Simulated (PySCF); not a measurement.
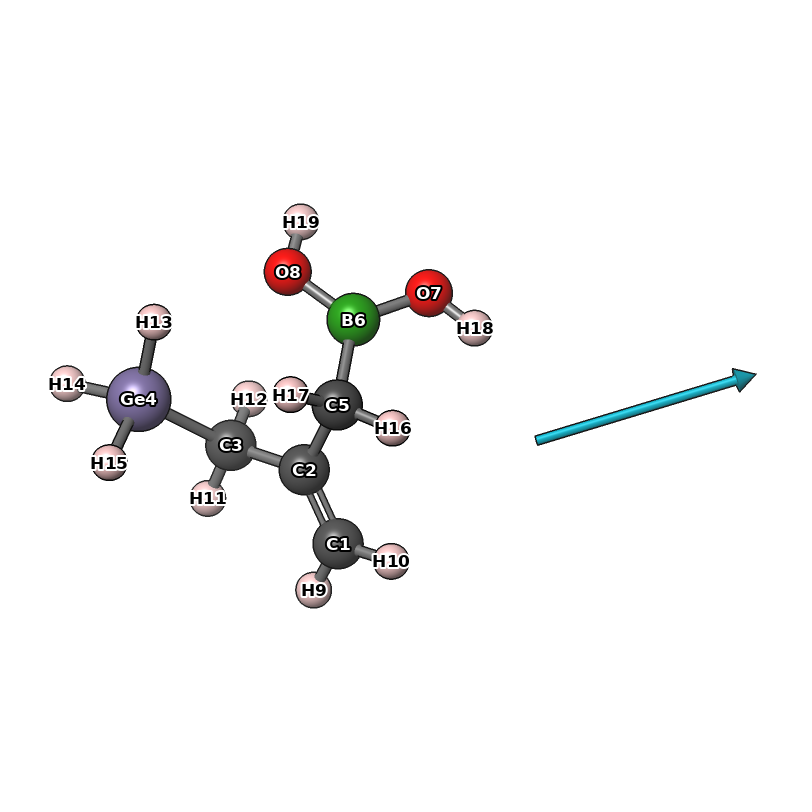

The arrow beside the molecule shows the direction of the dipole moment, from the negative to the positive end (its length means nothing). The computed structure is the end point of a GFN2-xTB optimisation. No frequency run is at hand to confirm it as a minimum. Properties computed with PBE0/pcSseg-1, gas phase (PySCF 2.14.0).

Q: Estimate the dipole moment.

A: 2.18 D; it points from the side of H14, H15 to the side of H18 (the outermost atoms at the two ends).

The geometry is semi-empirical. Around B, Ge such bond lengths and angles can be off by a tenth of an ångström or more and by several degrees, and values that hang on the shape move with them.

The PBE0/pcSseg-1 NMR shielding run behind this (19 atoms in its input) took 78 s of wall time on one thread of Arm Neoverse N1, with a peak memory of 0.89 GiB. The host was shared with other jobs.
